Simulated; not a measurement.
**Run report: TiSi$_{16}$, geometry relaxation (part 2 of 2)**

The same run, continued: TiSi$_{16}$ (defect cell, 17 atoms in the cell); DFT PBE-D3(BJ), scalar-relativistic, plane waves, PAW, PAW set soft_1, no spin polarisation; cutoff 420 eV, 2×2×2 k-mesh, Gaussian smearing of 0.05 eV. It belongs to a series of runs on one base structure; here: end point A relaxed.

Geometry of the input (Å; fractional positions):
```
0.0000  5.4300  5.4300
5.4300  0.0000  5.4300
5.4300  5.4300  0.0000
Si 0.0000  0.0000  0.0000
Si 0.1250  0.1250  0.1250
Si -0.0000  0.0000  0.5000
Si 0.1250  0.1250  0.6250
Si -0.0000  0.5000  0.0000
Si 0.1250  0.6250  0.1250
Si -0.0000  0.5000  0.5000
Si 0.1250  0.6250  0.6250
Si 0.5000  -0.0000  0.0000
Si 0.6250  0.1250  0.1250
Si 0.5000  0.0000  0.5000
Si 0.6250  0.1250  0.6250
Si 0.5000  0.5000  0.0000
Si 0.6250  0.6250  0.1250
Si 0.5000  0.5000  0.5000
Si 0.6250  0.6250  0.6250
Ti 0.8242  0.3108  0.3069
```

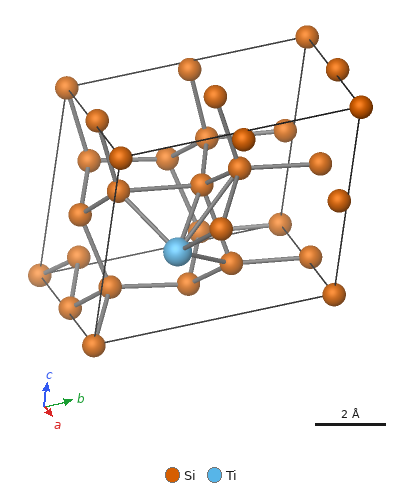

Fig. 1: The geometry at step 7 of the log (ball-and-stick view of the cell of the calculation, seen slightly off an axis).

### Output, continued
```
--- Relaxed structure (12 steps of the walk, 12 accepted, 0 SCFs on fresh bases) ---
  F+E_penalty+E_count = -12676.06500689 eV   max|allowed force component| = 1.290e-2 eV/Å
  atoms:
    - { symbol: Si, position: [-0.007036432467467701, -0.0022741120209331363, -0.002507131471995221] }
    - { symbol: Si, position: [0.12569156809957047, 0.11810245858293564, 0.11788041349666051] }
    - { symbol: Si, position: [0.001394989907394454, -0.016672882269458397, 0.5004557491601642] }
    - { symbol: Si, position: [0.12529410264948837, 0.11738352141505404, 0.6243243285935367] }
    - { symbol: Si, position: [0.001371862580331007, 0.5006888682426698, -0.01687290538014713] }
    - { symbol: Si, position: [0.1252823389495603, 0.6245593692518083, 0.11717115627120434] }
    - { symbol: Si, position: [0.0006796162200678468, 0.49983799082180513, 0.4996241723362483] }
    - { symbol: Si, position: [0.12153654119743579, 0.6205889796766659, 0.6203940928419982] }
    - { symbol: Si, position: [0.49882243602200166, -0.0018940617816070593, -0.002140269659381716] }
    - { symbol: Si, position: [0.6223440712053998, 0.12166420737414613, 0.12141016917946551] }
    - { symbol: Si, position: [0.498468469305684, -0.0023296626078224414, 0.492022703860734] }
    - { symbol: Si, position: [0.6188828249345479, 0.11799286072529436, 0.6247587363365599] }
    - { symbol: Si, position: [0.4984587872660723, 0.49227634233093376, -0.0025724769655415813] }
    - { symbol: Si, position: [0.6188691877778063, 0.6250097044309733, 0.11775714306863172] }
    - { symbol: Si, position: [0.4842380332188915, 0.500561999036434, 0.5003057170568884] }
    - { symbol: Si, position: [0.6182293912167258, 0.6245025309372891, 0.6242555117094699] }
    - { symbol: Ti, position: [0.8716853119164909, 0.370841785853812, 0.3706283895655049] }
```

### Trajectory as extended XYZ (Å, eV, eV/Å), 12 frames, from step=1 to step=12
```
17
Lattice="0.0000 5.4300 5.4300 5.4300 0.0000 5.4300 5.4300 5.4300 0.0000" Properties=species:S:1:pos:R:3:forces:R:3 step=1 energy=-12672.75573
Si    0.0000    0.0000    0.0000   -0.0463  -0.1762  -0.1767
Si    1.3575    1.3575    1.3575   -3.8169   1.0621   1.0369
Si    2.7150    2.7150    0.0000   -0.8864   3.3518  -0.9500
Si    4.0725    4.0725    1.3575    0.1457   0.0359   0.1407
Si    2.7150    0.0000    2.7150   -0.9983  -1.0735   3.6815
Si    4.0725    1.3575    4.0725    0.1535   0.1515   0.0426
Si    5.4300    2.7150    2.7150   -0.0962  -0.1166  -0.1233
Si    6.7875    4.0725    4.0725   -0.0166  -0.0134  -0.0059
Si    0.0000    2.7150    2.7150   -0.0042   0.0157   0.0143
Si    1.3575    4.0725    4.0725    0.1247   0.1062   0.1017
Si    2.7150    5.4300    2.7150   -0.1366  -0.1436  -0.0216
Si    4.0725    6.7875    4.0725    0.5965   0.6206  -2.4700
Si    2.7150    2.7150    5.4300   -0.1412  -0.0236  -0.1494
Si    4.0725    4.0725    6.7875    0.6978  -2.7508   0.6967
Si    5.4300    5.4300    5.4300    2.3535  -0.5839  -0.5724
Si    6.7875    6.7875    6.7875    0.0288   0.1265   0.1244
Ti    3.3543    6.1419    6.1633    2.0423  -0.5886  -1.3695
17
Lattice="0.0000 5.4300 5.4300 5.4300 0.0000 5.4300 5.4300 5.4300 0.0000" Properties=species:S:1:pos:R:3:forces:R:3 step=2 energy=-12674.06624
Si   -0.0088    0.0029    0.0024    0.1101   0.0827   0.0803
Si    1.2744    1.3971    1.3975   -1.3615   0.3282   0.3303
Si    2.6745    2.8008   -0.0365   -0.2921   1.1996  -0.2838
Si    4.0686    4.0844    1.3521   -0.0837  -0.1056  -0.0882
Si    2.6742   -0.0388    2.8020   -0.3241  -0.3180   1.3123
Si    4.0691    1.3528    4.0836   -0.0874  -0.0931  -0.1117
Si    5.3833    2.6647    2.6635   -0.0876  -0.0869  -0.0867
Si    6.7203    4.0128    4.0150    0.0697   0.0753   0.0730
Si    0.0542    2.7756    2.7777   -0.0791  -0.0862  -0.0836
Si    1.4076    4.1190    4.1180    0.0789   0.0812   0.0817
Si    2.7222    5.4363    2.7055    0.0697   0.0709   0.0892
Si    4.1054    6.8269    3.9987    0.2037   0.2093  -0.9089
Si    2.7212    2.7050    5.4347    0.0714   0.0922   0.0703
Si    4.1057    3.9947    6.8276    0.2237  -0.9912   0.2330
Si    5.5041    5.3932    5.3954    0.8967  -0.2007  -0.2000
Si    6.7993    6.7794    6.7793   -0.0928  -0.0814  -0.0803
Ti    3.3790    6.1351    6.1471    0.6843  -0.1761  -0.4268
17
Lattice="0.0000 5.4300 5.4300 5.4300 0.0000 5.4300 5.4300 5.4300 0.0000" Properties=species:S:1:pos:R:3:forces:R:3 step=3 energy=-12674.32078
Si   -0.0050    0.0275    0.0264    0.0647   0.0252   0.0269
Si    1.2240    1.4285    1.4305   -0.0870  -0.0233  -0.0219
Si    2.6392    2.8529   -0.0655    0.0148   0.0613   0.0231
Si    4.0442    4.0831    1.3262   -0.0395  -0.0703  -0.0337
Si    2.6391   -0.0686    2.8556    0.0057   0.0126   0.0819
Si    4.0444    1.3266    4.0813   -0.0400  -0.0346  -0.0703
Si    5.3319    2.6125    2.6113   -0.0628  -0.0620  -0.0633
Si    6.6702    3.9648    3.9676   -0.0541  -0.0646  -0.0637
Si    0.0964    2.8203    2.8229    0.0509   0.0532   0.0497
Si    1.4553    4.1665    4.1653    0.0621   0.0590   0.0595
Si    2.7469    5.4602    2.7075    0.0208   0.0220   0.0625
Si    4.1358    6.8607    3.9555   -0.0558  -0.0526  -0.0124
Si    2.7458    2.7070    5.4580    0.0211   0.0637   0.0243
Si    4.1350    3.9505    6.8619   -0.0498  -0.0279  -0.0449
Si    5.5529    5.3601    5.3632    0.0048   0.0477   0.0488
Si    6.7991    6.7537    6.7535   -0.0666  -0.0332  -0.0331
Ti    3.3993    6.1356    6.1419    0.2108   0.0237  -0.0332
17
Lattice="0.0000 5.4300 5.4300 5.4300 0.0000 5.4300 5.4300 5.4300 0.0000" Properties=species:S:1:pos:R:3:forces:R:3 step=4 energy=-12674.34859
Si   -0.0015    0.0391    0.0380    0.0028  -0.0092  -0.0079
Si    1.2300    1.4383    1.4405   -0.0382  -0.0146  -0.0137
Si    2.6256    2.8581   -0.0787   -0.0334   0.0185  -0.0286
Si    4.0291    4.0812    1.3116   -0.0377   0.0022  -0.0317
Si    2.6252   -0.0821    2.8608   -0.0370  -0.0326   0.0223
Si    4.0289    1.3116    4.0795   -0.0378  -0.0327   0.0026
Si    5.2979    2.5796    2.5787   -0.0378  -0.0375  -0.0381
Si    6.6398    3.9343    3.9375   -0.0378  -0.0420  -0.0415
Si    0.1143    2.8389    2.8414    0.0183   0.0201   0.0192
Si    1.4751    4.1877    4.1869    0.0505   0.0511   0.0517
Si    2.7565    5.4699    2.7112   -0.0113  -0.0087   0.0054
Si    4.1444    6.8692    3.9600   -0.0228  -0.0224  -0.0288
Si    2.7558    2.7108    5.4683   -0.0116   0.0052  -0.0075
Si    4.1438    3.9555    6.8707   -0.0217  -0.0299  -0.0203
Si    5.5595    5.3478    5.3508    0.0105  -0.0207  -0.0204
Si    6.7976    6.7403    6.7402    0.0023  -0.0330  -0.0322
Ti    3.4322    6.1616    6.1659    0.2427   0.1863   0.1696
17
Lattice="0.0000 5.4300 5.4300 5.4300 0.0000 5.4300 5.4300 5.4300 0.0000" Properties=species:S:1:pos:R:3:forces:R:3 step=5 energy=-12674.49123
Si    0.0001    0.0475    0.0469   -0.0443  -0.0428  -0.0411
Si    1.2441    1.4464    1.4484   -0.0446  -0.0508  -0.0516
Si    2.6042    2.8703   -0.1011   -0.1701  -0.0852  -0.1693
Si    4.0069    4.0840    1.2916   -0.0044   0.0130  -0.0007
Si    2.6035   -0.1044    2.8726   -0.1706  -0.1698  -0.0884
Si    4.0065    1.2910    4.0827   -0.0039  -0.0004   0.0147
Si    5.2507    2.5341    2.5337   -0.0460  -0.0426  -0.0422
Si    6.5974    3.8906    3.8938   -0.0413  -0.0418  -0.0411
Si    0.1272    2.8507    2.8527    0.0444   0.0444   0.0438
Si    1.4904    4.2053    4.2050   -0.0031  -0.0013  -0.0010
Si    2.7628    5.4776    2.7151   -0.0419  -0.0390  -0.0364
Si    4.1534    6.8770    3.9712   -0.0545  -0.0585  -0.0521
Si    2.7622    2.7143    5.4765   -0.0427  -0.0380  -0.0380
Si    4.1527    3.9676    6.8784   -0.0525  -0.0498  -0.0572
Si    5.5739    5.3259    5.3286   -0.0766  -0.1667  -0.1668
Si    6.7995    6.7203    6.7205    0.0084  -0.0040  -0.0038
Ti    3.5189    6.2438    6.2469    0.7438   0.7335   0.7315
17
Lattice="0.0000 5.4300 5.4300 5.4300 0.0000 5.4300 5.4300 5.4300 0.0000" Properties=species:S:1:pos:R:3:forces:R:3 step=6 energy=-12674.84931
Si   -0.0011    0.0497    0.0496   -0.0356  -0.0861  -0.0850
Si    1.2591    1.4481    1.4500    0.0113  -0.1771  -0.1768
Si    2.5829    2.8769   -0.1232   -0.1360  -0.2282  -0.1342
Si    3.9896    4.0828    1.2761   -0.0342   0.1000  -0.0335
Si    2.5823   -0.1262    2.8788   -0.1344  -0.1328  -0.2343
Si    3.9892    1.2751    4.0821   -0.0348  -0.0343   0.1020
Si    5.2148    2.4998    2.4999    0.0768   0.0739   0.0709
Si    6.5647    3.8567    3.8594   -0.1071  -0.1052  -0.1033
Si    0.1283    2.8510    2.8528    0.1647   0.1622   0.1603
Si    1.4916    4.2080    4.2082   -0.1236  -0.1216  -0.1215
Si    2.7631    5.4794    2.7153   -0.0844  -0.0831  -0.0318
Si    4.1557    6.8783    3.9839   -0.1751  -0.1767  -0.0046
Si    2.7627    2.7143    5.4789   -0.0849  -0.0318  -0.0827
Si    4.1552    3.9810    6.8796   -0.1745  -0.0010  -0.1758
Si    5.5824    5.3040    5.3063   -0.2120  -0.1386  -0.1384
Si    6.7969    6.7046    6.7051    0.0936  -0.0330  -0.0330
Ti    3.6369    6.3584    6.3606    0.9901   1.0133   1.0217
17
Lattice="0.0000 5.4300 5.4300 5.4300 0.0000 5.4300 5.4300 5.4300 0.0000" Properties=species:S:1:pos:R:3:forces:R:3 step=7 energy=-12675.23601
Si   -0.0059    0.0367    0.0368    0.0093  -0.0389  -0.0391
Si    1.2678    1.4330    1.4348    0.0332  -0.2008  -0.1997
Si    2.5757    2.8643   -0.1305   -0.0776  -0.4235  -0.0782
Si    3.9825    4.0811    1.2693   -0.0839   0.1248  -0.0832
Si    2.5751   -0.1335    2.8660   -0.0766  -0.0768  -0.4268
Si    3.9820    1.2682    4.0805   -0.0850  -0.0841   0.1273
Si    5.2256    2.5107    2.5107    0.2649   0.2614   0.2596
Si    6.5614    3.8534    3.8562   -0.0539  -0.0535  -0.0531
Si    0.1198    2.8420    2.8437    0.0577   0.0559   0.0553
Si    1.4742    4.1909    4.1911   -0.1233  -0.1228  -0.1229
Si    2.7501    5.4667    2.7110   -0.0388  -0.0398   0.0137
Si    4.1410    6.8632    3.9923   -0.1995  -0.1985   0.0183
Si    2.7497    2.7100    5.4663   -0.0383   0.0131  -0.0394
Si    4.1405    3.9895    6.8645   -0.1997   0.0227  -0.1977
Si    5.5706    5.2968    5.2991   -0.4137  -0.0812  -0.0816
Si    6.7949    6.6979    6.6985    0.1195  -0.0796  -0.0798
Ti    3.7494    6.4709    6.4733    0.9055   0.9215   0.9271
17
Lattice="0.0000 5.4300 5.4300 5.4300 0.0000 5.4300 5.4300 5.4300 0.0000" Properties=species:S:1:pos:R:3:forces:R:3 step=8 energy=-12675.63013
Si   -0.0089    0.0256    0.0257   -0.0442  -0.0474  -0.0467
Si    1.2732    1.4142    1.4161    0.0351  -0.0887  -0.0877
Si    2.5703    2.8239   -0.1362    0.1014  -0.7029   0.0987
Si    3.9724    4.0831    1.2593   -0.0767   0.0902  -0.0770
Si    2.5697   -0.1390    2.8255    0.1018   0.1001  -0.7043
Si    3.9719    1.2582    4.0827   -0.0760  -0.0762   0.0927
Si    5.2582    2.5431    2.5430    0.3619   0.3680   0.3709
Si    6.5705    3.8625    3.8653    0.0512   0.0507   0.0494
Si    0.1112    2.8333    2.8349   -0.1369  -0.1365  -0.1356
Si    1.4569    4.1737    4.1739   -0.0349  -0.0333  -0.0327
Si    2.7390    5.4556    2.7083   -0.0512  -0.0490  -0.0434
Si    4.1220    6.8443    3.9973   -0.0814  -0.0811   0.0223
Si    2.7386    2.7074    5.4553   -0.0507  -0.0434  -0.0477
Si    4.1216    3.9947    6.8458   -0.0830   0.0261  -0.0817
Si    5.5304    5.2912    5.2934   -0.6963   0.0956   0.0946
Si    6.7963    6.6880    6.6886    0.0871  -0.0754  -0.0755
Ti    3.8611    6.5821    6.5843    0.5930   0.6033   0.6038
17
Lattice="0.0000 5.4300 5.4300 5.4300 0.0000 5.4300 5.4300 5.4300 0.0000" Properties=species:S:1:pos:R:3:forces:R:3 step=9 energy=-12675.92170
Si   -0.0204    0.0109    0.0112   -0.0459  -0.0458  -0.0428
Si    1.2693    1.3962    1.3981    0.0434  -0.0297  -0.0286
Si    2.5780    2.7377   -0.1292    0.0846  -0.1446   0.0894
Si    3.9633    4.0813    1.2504    0.0027  -0.0388   0.0051
Si    2.5777   -0.1317    2.7395    0.0877   0.0918  -0.1481
Si    3.9630    1.2495    4.0816    0.0029   0.0051  -0.0404
Si    5.3158    2.6014    2.6017    0.3127   0.3168   0.3181
Si    6.6064    3.8982    3.9007    0.2789   0.2751   0.2722
Si    0.0934    2.8154    2.8171   -0.1331  -0.1353  -0.1360
Si    1.4400    4.1571    4.1574   -0.0297  -0.0303  -0.0299
Si    2.7240    5.4413    2.6971   -0.0551  -0.0492  -0.0525
Si    4.1041    6.8266    3.9932   -0.0211  -0.0218   0.0233
Si    2.7236    2.6962    5.4413   -0.0546  -0.0505  -0.0455
Si    4.1037    3.9908    6.8281   -0.0230   0.0275  -0.0225
Si    5.4438    5.2978    5.3000   -0.1347   0.0806   0.0812
Si    6.7931    6.6789    6.6795   -0.0326   0.0057   0.0058
Ti    3.9755    6.6944    6.6957   -0.2830  -0.2562  -0.2486
17
Lattice="0.0000 5.4300 5.4300 5.4300 0.0000 5.4300 5.4300 5.4300 0.0000" Properties=species:S:1:pos:R:3:forces:R:3 step=10 energy=-12676.05892
Si   -0.0306   -0.0396   -0.0384    0.0505  -0.0497  -0.0512
Si    1.2701    1.3370    1.3383    0.0697  -0.0350  -0.0341
Si    2.6213    2.7168   -0.0881   -0.0599   0.0827  -0.0550
Si    4.0156    4.0715    1.3049    0.0153  -0.0419   0.0202
Si    2.6214   -0.0896    2.7182   -0.0570  -0.0527   0.0814
Si    4.0158    1.3040    4.0727    0.0151   0.0191  -0.0437
Si    5.4122    2.7011    2.7018    0.0508   0.0551   0.0569
Si    6.7233    4.0135    4.0148    0.0148   0.0161   0.0160
Si   -0.0041    2.7155    2.7171    0.0811   0.0794   0.0790
Si    1.3437    4.0617    4.0628   -0.0343  -0.0342  -0.0339
Si    2.6718    5.3913    2.6886   -0.0480  -0.0522   0.0506
Si    4.0475    6.7674    3.9919   -0.0388  -0.0343   0.0539
Si    2.6717    2.6876    5.3925   -0.0477   0.0500  -0.0534
Si    4.0476    3.9901    6.7689   -0.0386   0.0565  -0.0333
Si    5.4257    5.3404    5.3420    0.0917  -0.0638  -0.0632
Si    6.7813    6.7340    6.7350   -0.0360   0.0182   0.0192
Ti    4.0200    6.7390    6.7402   -0.0286  -0.0132  -0.0093
17
Lattice="0.0000 5.4300 5.4300 5.4300 0.0000 5.4300 5.4300 5.4300 0.0000" Properties=species:S:1:pos:R:3:forces:R:3 step=11 energy=-12676.06420
Si   -0.0262   -0.0523   -0.0511   -0.0102   0.0342   0.0346
Si    1.2770    1.3258    1.3272    0.0207  -0.0233  -0.0238
Si    2.6254    2.7255   -0.0840    0.0083  -0.0260   0.0065
Si    4.0265    4.0697    1.3161   -0.0010  -0.0005   0.0009
Si    2.6257   -0.0853    2.7267    0.0077   0.0060  -0.0256
Si    4.0266    1.3150    4.0708   -0.0007   0.0010  -0.0002
Si    5.4262    2.7158    2.7168   -0.0266  -0.0295  -0.0294
Si    6.7373    4.0275    4.0286   -0.0066  -0.0047  -0.0048
Si   -0.0160    2.7030    2.7044   -0.0190  -0.0186  -0.0188
Si    1.3245    4.0430    4.0443   -0.0043  -0.0041  -0.0040
Si    2.6588    5.3778    2.6934    0.0344   0.0359  -0.0116
Si    4.0361    6.7563    3.9970   -0.0234  -0.0242   0.0228
Si    2.6589    2.6920    5.3790    0.0342  -0.0112   0.0360
Si    4.0362    3.9956    6.7577   -0.0232   0.0225  -0.0245
Si    5.4346    5.3446    5.3461   -0.0251   0.0103   0.0101
Si    6.7801    6.7453    6.7465   -0.0032  -0.0005  -0.0004
Ti    4.0226    6.7426    6.7438    0.0379   0.0327   0.0319
17
Lattice="0.0000 5.4300 5.4300 5.4300 0.0000 5.4300 5.4300 5.4300 0.0000" Properties=species:S:1:pos:R:3:forces:R:3 step=12 energy=-12676.06501
Si   -0.0260   -0.0518   -0.0506    0.0068   0.0008   0.0008
Si    1.2814    1.3226    1.3238   -0.0129  -0.0066  -0.0068
Si    2.6269    2.7250   -0.0830    0.0009  -0.0015   0.0007
Si    4.0275    4.0704    1.3177   -0.0024   0.0102  -0.0028
Si    2.6271   -0.0842    2.7262    0.0006   0.0006  -0.0013
Si    4.0276    1.3165    4.0716   -0.0023  -0.0027   0.0103
Si    5.4271    2.7167    2.7178   -0.0002  -0.0011  -0.0008
Si    6.7385    4.0287    4.0297   -0.0016  -0.0017  -0.0018
Si   -0.0219    2.6970    2.6983    0.0026   0.0021   0.0021
Si    1.3199    4.0386    4.0400   -0.0002   0.0002   0.0002
Si    2.6590    5.3784    2.6940    0.0006   0.0005   0.0067
Si    4.0331    6.7530    4.0012   -0.0065  -0.0067  -0.0117
Si    2.6591    2.6927    5.3797    0.0007   0.0068   0.0005
Si    4.0332    3.9999    6.7543   -0.0065  -0.0119  -0.0069
Si    5.4347    5.3461    5.3475   -0.0009   0.0016   0.0014
Si    6.7808    6.7467    6.7480    0.0099  -0.0026  -0.0027
Ti    4.0262    6.7458    6.7469    0.0114   0.0120   0.0120
```

### Summary

```json
{"quantity": "outcome", "value": "converged"}
{"quantity": "electrons treated", "value": "76"}
{"quantity": "free energy", "value": "−12676.0650 eV"}
{"quantity": "Fermi energy", "value": "7.589 eV"}
{"quantity": "final volume", "value": "320.21 Å³"}
{"quantity": "largest force (length of the vector) at the end", "value": "0.020 eV/Å"}
{"quantity": "hardware", "value": "1 thread of Intel Xeon (Granite Rapids), 144 GiB of memory available, shared host"}
{"quantity": "wall time", "value": "37 s"}
{"quantity": "peak memory", "value": "0.59 GiB"}
```

### Notes

The k-point mesh may be coarse for a cell of this size, so the results may not be converged.
